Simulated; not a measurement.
Geometry relaxation, with input and output: C₁₈Se (part 1 of 2)

The run: geometry relaxation of C₁₈Se (slab, 19 atoms in the cell). Method and program: DFT PBE, scalar-relativistic, plane waves, PAW, no spin polarisation.

It belongs to a series of runs on one base structure; here: end point B relaxed. Figures and captions count atoms from 1; the log counts them from 0 in places.

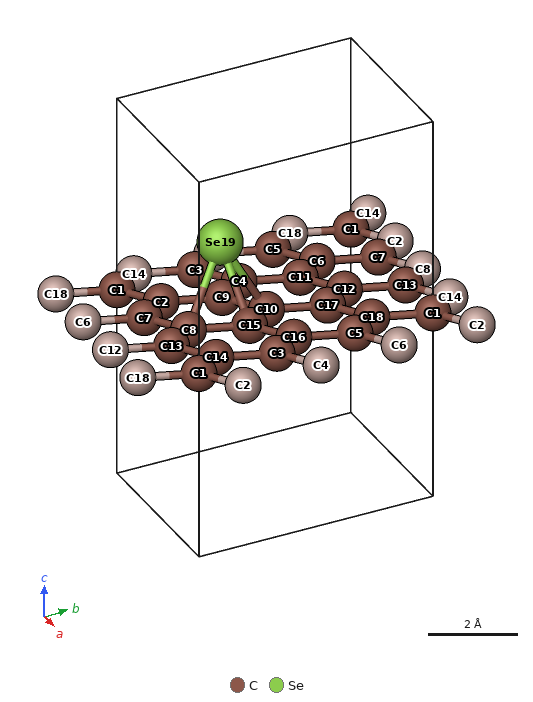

Fig. 1: The input geometry (ball-and-stick view of the cell of the calculation, with the vacuum cut short, seen slightly off an axis; neighbours outside the cell are drawn fainter; atoms are numbered from 1 in the order of the input).

Results in brief

| quantity | value |
| --- | --- |
| outcome | converged |
| electrons treated | 88 |
| free energy | −9983.2096 eV |
| Fermi energy | −1.136 eV |
| final volume | 616.17 Å³ |
| largest force (length of the vector) at the end | 0.015 eV/Å |
| hardware | 1 thread of Arm Neoverse V2, 24 GiB of memory available, shared host |
| wall time | 43 s |
| peak memory | 0.68 GiB |

Notes

The k-point mesh may be coarse for a cell of this size, so the results may not be converged.

The input
```yaml
crystal:
  lattice:
    - [7.398, 0.0, 0.0]
    - [-3.699, 6.406856, 0.0]
    - [0.0, 0.0, 13.0]
  atoms:
    - { symbol: C, position: [0.0, 0.0, 0.07692308] }
    - { symbol: C, position: [0.22222222, 0.11111111, 0.07692308] }
    - { symbol: C, position: [0.0, 0.33333333, 0.07692308] }
    - { symbol: C, position: [0.22222222, 0.44444444, 0.07692308] }
    - { symbol: C, position: [0.0, 0.66666666, 0.07692308] }
    - { symbol: C, position: [0.22222222, 0.77777777, 0.07692308] }
    - { symbol: C, position: [0.33333333, 0.0, 0.07692308] }
    - { symbol: C, position: [0.55555556, 0.11111111, 0.07692308] }
    - { symbol: C, position: [0.33333333, 0.33333333, 0.07692308] }
    - { symbol: C, position: [0.55555555, 0.44444444, 0.07692308] }
    - { symbol: C, position: [0.33333333, 0.66666666, 0.07692308] }
    - { symbol: C, position: [0.55555555, 0.77777777, 0.07692308] }
    - { symbol: C, position: [0.66666667, 0.0, 0.07692308] }
    - { symbol: C, position: [0.88888889, 0.11111111, 0.07692308] }
    - { symbol: C, position: [0.66666667, 0.33333333, 0.07692308] }
    - { symbol: C, position: [0.88888889, 0.44444444, 0.07692308] }
    - { symbol: C, position: [0.66666666, 0.66666666, 0.07692308] }
    - { symbol: C, position: [0.88888889, 0.77777777, 0.07692308] }
    - { symbol: Se, position: [0.51851852, 0.25925926, 0.21230769] }
basis:
  ecutwfc: 420.0
kpoints:
  mp_grid: { grid: [2, 2, 1] }
hamiltonian:
  xc: pbe
scf:
  occupations: { method: fermi_dirac, width: 0.05 }
  lower_state_search: "off"
relax:
  f_tol: 0.03
  max_steps: 60
  adjacent_minimum: "off"
```

Run as:
```bash
dft run input.yaml --threads 1 --pin off --max-ram 3072MiB --backend cpu --events-out ev --progress --plain --runs-dir out
```

Output
```
Engine: dft, aarch64-unknown-linux-gnu
Pseudopotentials: kind: paw
Pseudopotential: C, paw, valence charge 4, recommended cutoff 420 eV (normal), C.paw
Pseudopotential: Se, paw, valence charge 16, recommended cutoff 420 eV (normal), Se.paw
Functional definition: PBE
  parameter kappa = 0.804
  parameter beta = 0.06672455060314922
  exchange = pbe_x(kappa = kappa, mu = beta*pi^2/3)
  correlation = pbe_c(beta = beta)
Crystal: 19 atoms, lattice volume = 616.173 Å³
Basis set: ecut = 420 eV, 12055 PW (Γ), exchange–correlation on 100×100×180 points (8 copies of the dense FFT grid, shifted against one another)
Bands: 63, of which v1, the nominal top of the filled ones, is band 44 counted from 1 (43 counted from 0)
Symmetry: 2 space group operations
Space group: Cm (ITA 8), of the structure as read, at distance tolerance 8.5e-5 Å
k-points: 3 of 4
Non-local potential: C, projectors of the file, l = 0: 2, l = 1: 2, l = 2: 1
Non-local potential: Se, projectors of the file, l = 0: 2, l = 1: 2, l = 2: 3, l = 3: 1
PAW form: soft (Blöchl's): semilocal exchange-correlation on the pseudo side does not see the compensation charge
PAW one-centre angular grid: C, 110 points (default); XC on 64 Gauss nodes
PAW one-centre angular grid: Se, 590 points (default); XC on 64 Gauss nodes
Initial density: superposition of atomic densities (neutral atoms: chi_scale 0, normalization atom), corrected by the library's trained network
Initial wavefunctions: pseudopotential atomic-orbital guess
Functional: x = pbe(κ = 0.804, μ = 0.2195149727645171), c = pbe(β = 0.06672455060314922)
SCF iter   1: F=—  HF=-9980.501648 eV  |F-HF|=—  |Δ(HF+E_count)|=         —  Δρ=4.89e-3  dr2=2.43e-1  ethr=1.77e-3  ⟨swp⟩=11.7  Hψ=1193  notcnv=0  defer=22
preconditioner: auto → LDOS  [metal: Δε(μ)=0.095 eV  Ē_g=13.921 eV  σ=0.050 eV  W_gap=0.42  n_scr=86 (ndim 8)  ℏωp=13.2 eV  f_vac=0.670  D(μ)=5.62/eV (n_scr^D=22)  β→1.0]
SCF iter   2: F=—  HF=-9980.494005 eV  |F-HF|=—  |Δ(HF+E_count)|=   7.64e-3  Δρ=2.76e-3  dr2=6.33e-2  ethr=2.76e-4  ⟨swp⟩=3.3  Hψ=366  notcnv=0  defer=34
SCF iter   3: F=—  HF=-9980.482866 eV  |F-HF|=—  |Δ(HF+E_count)|=   1.11e-2  Δρ=7.54e-4  dr2=6.83e-3  ethr=7.19e-5  ⟨swp⟩=2.3  Hψ=274  notcnv=0  defer=34
SCF iter   4: F=—  HF=-9980.482680 eV  |F-HF|=—  |Δ(HF+E_count)|=   1.86e-4  Δρ=3.54e-4  dr2=1.43e-3  ethr=7.76e-6  ⟨swp⟩=2.0  Hψ=279  notcnv=0  defer=34
SCF iter   5: F=—  HF=-9980.482621 eV  |F-HF|=—  |Δ(HF+E_count)|=   5.83e-5  Δρ=2.00e-4  dr2=6.13e-4  ethr=1.62e-6  ⟨swp⟩=2.0  Hψ=250  notcnv=0  defer=34
SCF iter   6: F=—  HF=-9980.482572 eV  |F-HF|=—  |Δ(HF+E_count)|=   4.96e-5  Δρ=1.15e-4  dr2=2.03e-4  ethr=6.97e-7  ⟨swp⟩=2.3  Hψ=226  notcnv=0  defer=34
SCF iter   7: F=—  HF=-9980.482554 eV  |F-HF|=—  |Δ(HF+E_count)|=   1.78e-5  Δρ=4.85e-5  dr2=3.79e-5  ethr=2.30e-7  ⟨swp⟩=3.0  Hψ=263  notcnv=0  defer=34
SCF iter   8: F=-9980.482552 eV  HF=-9980.482555 eV  |F-HF|=2.21e-6  |Δ(HF+E_count)|=   4.48e-7  Δρ=2.07e-5  dr2=5.23e-6  ethr=2.56e-8  ⟨swp⟩=4.0  Hψ=578  notcnv=0
SCF 1 converged in 8 iterations: F = -9980.482552 eV  dr2 = 5.23e-6
  greatest PAW one-centre occupation: 1.000 electrons in one spin orbital (limit 2), on the Se atom at site 18 (counted from 0), in its partial waves of l = 2
relax step   1: F+E_penalty+E_count = -9980.48255233 eV  Δ(F+E_penalty+E_count) = +0.000e0 eV  max|allowed force component| = 7.097e0 eV/Å  Δτ_max = 0.0000 Å  (8 SCF iters, dr2 threshold 2.25e-5 eV, accepted)
Initial density: handed on by an earlier stage of this run
Initial wavefunctions: those handed on with the density
iter 1 solved again at ethr=5.66e-4 eV; its pass at ethr=3.10e-3 eV (dr2=4.98e-1 eV) is discarded
SCF iter   1: F=—  HF=-9981.981181 eV  |F-HF|=—  |Δ(HF+E_count)|=         —  Δρ=6.45e-3  dr2=4.82e-1  ethr=5.66e-4  ⟨swp⟩=1.0  Hψ=745  notcnv=0  defer=34
preconditioner: auto → LDOS  [metal: Δε(μ)=0.025 eV  Ē_g=13.770 eV  σ=0.050 eV  W_gap=0.13  n_scr=86 (ndim 8)  ℏωp=13.2 eV  f_vac=0.668  D(μ)=4.95/eV (n_scr^D=22)  β→1.0]
SCF iter   2: F=—  HF=-9981.916753 eV  |F-HF|=—  |Δ(HF+E_count)|=   6.44e-2  Δρ=3.48e-3  dr2=1.55e-1  ethr=5.47e-4  ⟨swp⟩=2.7  Hψ=254  notcnv=0  defer=34
SCF iter   3: F=—  HF=-9981.893903 eV  |F-HF|=—  |Δ(HF+E_count)|=   2.28e-2  Δρ=1.02e-3  dr2=1.56e-2  ethr=1.76e-4  ⟨swp⟩=2.0  Hψ=312  notcnv=0  defer=34
SCF iter   4: F=—  HF=-9981.892124 eV  |F-HF|=—  |Δ(HF+E_count)|=   1.78e-3  Δρ=3.08e-4  dr2=1.05e-3  ethr=1.77e-5  ⟨swp⟩=2.0  Hψ=241  notcnv=0  defer=34
SCF iter   5: F=—  HF=-9981.892145 eV  |F-HF|=—  |Δ(HF+E_count)|=   2.12e-5  Δρ=1.47e-4  dr2=2.23e-4  ethr=1.19e-6  ⟨swp⟩=2.7  Hψ=263  notcnv=0  defer=34
SCF iter   6: F=-9981.892131 eV  HF=-9981.892155 eV  |F-HF|=2.34e-5  |Δ(HF+E_count)|=   9.81e-6  Δρ=8.38e-5  dr2=5.90e-5  ethr=1.14e-7  ⟨swp⟩=3.0  Hψ=663  notcnv=0
SCF 2 converged in 6 iterations: F = -9981.892131 eV  dr2 = 5.90e-5
relax step   2: F+E_penalty+E_count = -9981.89213122 eV  Δ(F+E_penalty+E_count) = -1.410e0 eV  max|allowed force component| = 3.936e0 eV/Å  Δτ_max = 0.1948 Å  (6 SCF iters, dr2 threshold 1.00e-4 eV, accepted)
iter 1 solved again at ethr=2.51e-4 eV; its pass at ethr=3.10e-3 eV (dr2=2.21e-1 eV) is discarded
SCF iter   1: F=—  HF=-9982.670801 eV  |F-HF|=—  |Δ(HF+E_count)|=         —  Δρ=5.28e-3  dr2=2.09e-1  ethr=2.51e-4  ⟨swp⟩=1.7  Hψ=686  notcnv=0  defer=34
preconditioner: auto → LDOS  [metal: Δε(μ)=0.018 eV  Ē_g=13.746 eV  σ=0.050 eV  W_gap=0.09  n_scr=86 (ndim 8)  ℏωp=13.2 eV  f_vac=0.663  D(μ)=4.97/eV (n_scr^D=22)  β→1.0]
SCF iter   2: F=—  HF=-9982.637493 eV  |F-HF|=—  |Δ(HF+E_count)|=   3.33e-2  Δρ=2.39e-3  dr2=5.28e-2  ethr=2.38e-4  ⟨swp⟩=2.3  Hψ=312  notcnv=0  defer=34
SCF iter   3: F=—  HF=-9982.625419 eV  |F-HF|=—  |Δ(HF+E_count)|=   1.21e-2  Δρ=6.73e-4  dr2=7.23e-3  ethr=6.00e-5  ⟨swp⟩=2.0  Hψ=332  notcnv=0  defer=34
SCF iter   4: F=—  HF=-9982.624501 eV  |F-HF|=—  |Δ(HF+E_count)|=   9.18e-4  Δρ=2.18e-4  dr2=5.19e-4  ethr=8.22e-6  ⟨swp⟩=2.0  Hψ=260  notcnv=0  defer=34
SCF iter   5: F=-9982.624451 eV  HF=-9982.624476 eV  |F-HF|=2.51e-5  |Δ(HF+E_count)|=   2.54e-5  Δρ=8.87e-5  dr2=8.28e-5  ethr=1.14e-7  ⟨swp⟩=3.0  Hψ=705  notcnv=0
SCF 3 converged in 5 iterations: F = -9982.624451 eV  dr2 = 8.28e-5
relax step   3: F+E_penalty+E_count = -9982.62445082 eV  Δ(F+E_penalty+E_count) = -7.323e-1 eV  max|allowed force component| = 1.708e0 eV/Å  Δτ_max = 0.1949 Å  (5 SCF iters, dr2 threshold 1.00e-4 eV, accepted)
SCF iter   1: F=—  HF=-9983.029730 eV  |F-HF|=—  |Δ(HF+E_count)|=         —  Δρ=5.60e-3  dr2=1.81e-1  ethr=2.54e-3  ⟨swp⟩=3.7  Hψ=466  notcnv=0  defer=32
preconditioner: auto → LDOS  [metal: Δε(μ)=0.043 eV  Ē_g=13.733 eV  σ=0.050 eV  W_gap=0.21  n_scr=86 (ndim 8)  ℏωp=13.2 eV  f_vac=0.660  D(μ)=4.86/eV (n_scr^D=22)  β→1.0]
SCF iter   2: F=—  HF=-9982.998519 eV  |F-HF|=—  |Δ(HF+E_count)|=   3.12e-2  Δρ=2.44e-3  dr2=4.93e-2  ethr=2.06e-4  ⟨swp⟩=3.0  Hψ=393  notcnv=0  defer=33
SCF iter   3: F=—  HF=-9982.985181 eV  |F-HF|=—  |Δ(HF+E_count)|=   1.33e-2  Δρ=6.05e-4  dr2=4.05e-3  ethr=5.60e-5  ⟨swp⟩=2.0  Hψ=312  notcnv=0  defer=33
SCF iter   4: F=—  HF=-9982.984682 eV  |F-HF|=—  |Δ(HF+E_count)|=   4.99e-4  Δρ=2.15e-4  dr2=4.19e-4  ethr=4.61e-6  ⟨swp⟩=2.0  Hψ=289  notcnv=0  defer=33
SCF iter   5: F=-9982.984672 eV  HF=-9982.984662 eV  |F-HF|=1.04e-5  |Δ(HF+E_count)|=   2.03e-5  Δρ=6.44e-5  dr2=3.21e-5  ethr=1.14e-7  ⟨swp⟩=3.0  Hψ=739  notcnv=0
SCF 4 converged in 5 iterations: F = -9982.984672 eV  dr2 = 3.21e-5
relax step   4: F+E_penalty+E_count = -9982.98467244 eV  Δ(F+E_penalty+E_count) = -3.602e-1 eV  max|allowed force component| = 6.785e-1 eV/Å  Δτ_max = 0.1986 Å  (5 SCF iters, dr2 threshold 1.00e-4 eV, accepted)
SCF iter   1: F=—  HF=-9983.189985 eV  |F-HF|=—  |Δ(HF+E_count)|=         —  Δρ=5.65e-3  dr2=1.56e-1  ethr=2.18e-3  ⟨swp⟩=3.3  Hψ=458  notcnv=0  defer=32
preconditioner: auto → LDOS  [metal: Δε(μ)=0.071 eV  Ē_g=13.746 eV  σ=0.050 eV  W_gap=0.34  n_scr=86 (ndim 8)  ℏωp=13.2 eV  f_vac=0.659  D(μ)=4.87/eV (n_scr^D=22)  β→1.0]
SCF iter   2: F=—  HF=-9983.158667 eV  |F-HF|=—  |Δ(HF+E_count)|=   3.13e-2  Δρ=2.10e-3  dr2=2.93e-2  ethr=1.78e-4  ⟨swp⟩=3.0  Hψ=385  notcnv=0  defer=33
SCF iter   3: F=—  HF=-9983.150421 eV  |F-HF|=—  |Δ(HF+E_count)|=   8.25e-3  Δρ=4.31e-4  dr2=1.46e-3  ethr=3.32e-5  ⟨swp⟩=2.0  Hψ=277  notcnv=0  defer=33
SCF iter   4: F=—  HF=-9983.150565 eV  |F-HF|=—  |Δ(HF+E_count)|=   1.44e-4  Δρ=1.90e-4  dr2=3.44e-4  ethr=1.66e-6  ⟨swp⟩=2.0  Hψ=283  notcnv=0  defer=33
SCF iter   5: F=-9983.150530 eV  HF=-9983.150536 eV  |F-HF|=5.82e-6  |Δ(HF+E_count)|=   2.91e-5  Δρ=6.78e-5  dr2=4.13e-5  ethr=8.26e-8  ⟨swp⟩=3.0  Hψ=731  notcnv=0
SCF 5 converged in 5 iterations: F = -9983.150530 eV  dr2 = 4.13e-5
relax step   5: F+E_penalty+E_count = -9983.15052984 eV  Δ(F+E_penalty+E_count) = -1.659e-1 eV  max|allowed force component| = 3.856e-1 eV/Å  Δτ_max = 0.2000 Å  (5 SCF iters, dr2 threshold 7.27e-5 eV, accepted)
SCF iter   1: F=—  HF=-9983.233607 eV  |F-HF|=—  |Δ(HF+E_count)|=         —  Δρ=4.89e-3  dr2=1.33e-1  ethr=1.65e-3  ⟨swp⟩=3.7  Hψ=454  notcnv=0  defer=33
preconditioner: auto → LDOS  [metal: Δε(μ)=0.114 eV  Ē_g=13.751 eV  σ=0.050 eV  W_gap=0.49  n_scr=86 (ndim 8)  ℏωp=13.2 eV  f_vac=0.658  D(μ)=5.34/eV (n_scr^D=22)  β→1.0]
SCF iter   2: F=—  HF=-9983.209395 eV  |F-HF|=—  |Δ(HF+E_count)|=   2.42e-2  Δρ=1.70e-3  dr2=1.77e-2  ethr=1.51e-4  ⟨swp⟩=2.0  Hψ=374  notcnv=0  defer=34
SCF iter   3: F=—  HF=-9983.205494 eV  |F-HF|=—  |Δ(HF+E_count)|=   3.90e-3  Δρ=4.36e-4  dr2=1.73e-3  ethr=2.01e-5  ⟨swp⟩=2.0  Hψ=310  notcnv=0  defer=34
SCF iter   4: F=—  HF=-9983.205542 eV  |F-HF|=—  |Δ(HF+E_count)|=   4.83e-5  Δρ=2.01e-4  dr2=3.36e-4  ethr=1.96e-6  ⟨swp⟩=2.0  Hψ=269  notcnv=0  defer=34
SCF iter   5: F=—  HF=-9983.205511 eV  |F-HF|=—  |Δ(HF+E_count)|=   3.13e-5  Δρ=7.06e-5  dr2=4.53e-5  ethr=3.82e-7  ⟨swp⟩=2.0  Hψ=270  notcnv=0  defer=34
SCF iter   6: F=-9983.205520 eV  HF=-9983.205520 eV  |F-HF|=7.25e-7  |Δ(HF+E_count)|=   9.82e-6  Δρ=2.78e-5  dr2=6.78e-6  ethr=2.67e-8  ⟨swp⟩=5.0  Hψ=582  notcnv=0
SCF 6 converged in 6 iterations: F = -9983.205520 eV  dr2 = 6.78e-6
relax step   6: F+E_penalty+E_count = -9983.20551968 eV  Δ(F+E_penalty+E_count) = -5.499e-2 eV  max|allowed force component| = 1.042e-1 eV/Å  Δτ_max = 0.2000 Å  (6 SCF iters, dr2 threshold 2.35e-5 eV, accepted)
SCF iter   1: F=—  HF=-9983.212107 eV  |F-HF|=—  |Δ(HF+E_count)|=         —  Δρ=1.86e-3  dr2=1.46e-2  ethr=2.73e-4  ⟨swp⟩=4.0  Hψ=432  notcnv=0  defer=34
preconditioner: auto → LDOS  [insulator: Δε(μ)=0.155 eV  Ē_g=13.770 eV  σ=0.050 eV  W_gap=0.62  n_scr=86 (ndim 8)  ℏωp=13.2 eV  f_vac=0.658  D(μ)=4.49/eV (n_scr^D=22)  ε∞_Penn≈1.9  β→1.0]
SCF iter   2: F=—  HF=-9983.209543 eV  |F-HF|=—  |Δ(HF+E_count)|=   2.56e-3  Δρ=6.64e-4  dr2=3.10e-3  ethr=1.66e-5  ⟨swp⟩=2.0  Hψ=369  notcnv=0  defer=34
SCF iter   3: F=—  HF=-9983.209088 eV  |F-HF|=—  |Δ(HF+E_count)|=   4.54e-4  Δρ=3.26e-4  dr2=9.37e-4  ethr=3.52e-6  ⟨swp⟩=2.0  Hψ=299  notcnv=0  defer=34
SCF iter   4: F=—  HF=-9983.208930 eV  |F-HF|=—  |Δ(HF+E_count)|=   1.59e-4  Δρ=1.02e-4  dr2=7.89e-5  ethr=1.06e-6  ⟨swp⟩=2.0  Hψ=263  notcnv=0  defer=34
SCF iter   5: F=—  HF=-9983.208720 eV  |F-HF|=—  |Δ(HF+E_count)|=   2.10e-4  Δρ=2.92e-5  dr2=7.20e-6  ethr=8.97e-8  ⟨swp⟩=2.0  Hψ=241  notcnv=0  defer=34
SCF iter   6: F=—  HF=-9983.208725 eV  |F-HF|=—  |Δ(HF+E_count)|=   5.17e-6  Δρ=1.16e-5  dr2=1.15e-6  ethr=8.19e-9  ⟨swp⟩=2.0  Hψ=252  notcnv=0  defer=34
SCF iter   7: F=—  HF=-9983.208726 eV  |F-HF|=—  |Δ(HF+E_count)|=   9.02e-7  Δρ=3.93e-6  dr2=1.64e-7  ethr=1.31e-9  ⟨swp⟩=2.0  Hψ=262  notcnv=0  defer=34
SCF iter   8: F=-9983.208726 eV  HF=-9983.208726 eV  |F-HF|=3.20e-8  |Δ(HF+E_count)|=   7.99e-8  Δρ=1.64e-6  dr2=2.55e-8  ethr=1.14e-10  ⟨swp⟩=4.0  Hψ=579  notcnv=0
SCF 7 converged in 8 iterations: F = -9983.208726 eV  dr2 = 2.55e-8
relax step   7: F+E_penalty+E_count = -9983.20872583 eV  Δ(F+E_penalty+E_count) = -3.206e-3 eV  max|allowed force component| = 1.064e-1 eV/Å  Δτ_max = 0.0873 Å  (8 SCF iters, accepted)
SCF iter   1: F=—  HF=-9983.210195 eV  |F-HF|=—  |Δ(HF+E_count)|=         —  Δρ=5.45e-4  dr2=1.55e-3  ethr=3.53e-6  ⟨swp⟩=3.3  Hψ=443  notcnv=0  defer=34
preconditioner: auto → LDOS  [insulator: Δε(μ)=0.150 eV  Ē_g=13.772 eV  σ=0.050 eV  W_gap=0.61  n_scr=86 (ndim 8)  ℏωp=13.2 eV  f_vac=0.658  D(μ)=4.66/eV (n_scr^D=22)  ε∞_Penn≈1.9  β→1.0]
SCF iter   2: F=—  HF=-9983.209943 eV  |F-HF|=—  |Δ(HF+E_count)|=   2.51e-4  Δρ=2.92e-4  dr2=6.97e-4  ethr=1.76e-6  ⟨swp⟩=2.0  Hψ=324  notcnv=0  defer=34
SCF iter   3: F=—  HF=-9983.209800 eV  |F-HF|=—  |Δ(HF+E_count)|=   1.44e-4  Δρ=1.13e-4  dr2=1.14e-4  ethr=7.93e-7  ⟨swp⟩=2.0  Hψ=264  notcnv=0  defer=34
SCF iter   4: F=—  HF=-9983.209766 eV  |F-HF|=—  |Δ(HF+E_count)|=   3.32e-5  Δρ=3.00e-5  dr2=8.52e-6  ethr=1.29e-7  ⟨swp⟩=2.0  Hψ=260  notcnv=0  defer=34
SCF iter   5: F=—  HF=-9983.209561 eV  |F-HF|=—  |Δ(HF+E_count)|=   2.05e-4  Δρ=1.18e-5  dr2=1.26e-6  ethr=9.68e-9  ⟨swp⟩=2.3  Hψ=227  notcnv=0  defer=34
SCF iter   6: F=—  HF=-9983.209562 eV  |F-HF|=—  |Δ(HF+E_count)|=   1.09e-6  Δρ=5.02e-6  dr2=2.60e-7  ethr=1.43e-9  ⟨swp⟩=2.0  Hψ=262  notcnv=0  defer=34
SCF iter   7: F=-9983.209563 eV  HF=-9983.209563 eV  |F-HF|=7.48e-9  |Δ(HF+E_count)|=   1.86e-7  Δρ=1.69e-6  dr2=2.64e-8  ethr=1.14e-10  ⟨swp⟩=5.0  Hψ=648  notcnv=0
SCF 8 converged in 7 iterations: F = -9983.209563 eV  dr2 = 2.64e-8
relax step   8: F+E_penalty+E_count = -9983.20956257 eV  Δ(F+E_penalty+E_count) = -8.367e-4 eV  max|allowed force component| = 1.265e-2 eV/Å  Δτ_max = 0.0070 Å  (7 SCF iters, accepted)
```

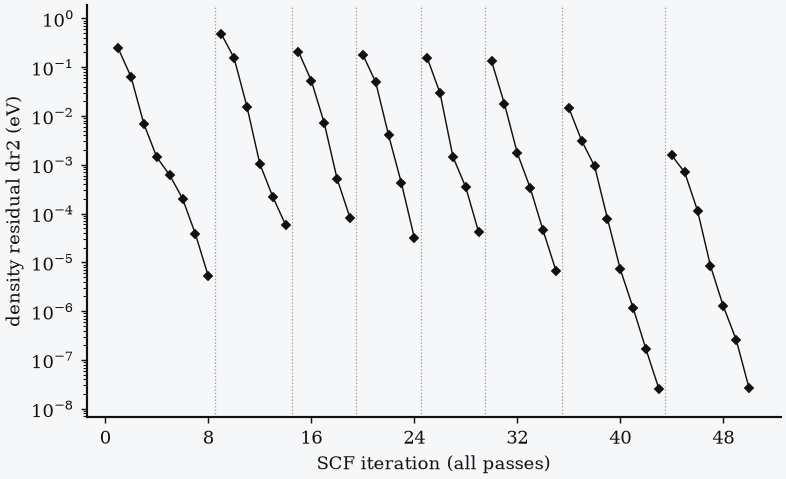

Fig. 2: Convergence of the self-consistent field: density residual dr2 against the SCF iteration. The dotted lines part the SCF passes of the relaxation: geometry steps, rejected trials and re-solves on a re-selected basis. The 8 passes take 5 to 8 iterations each, 50 in all.
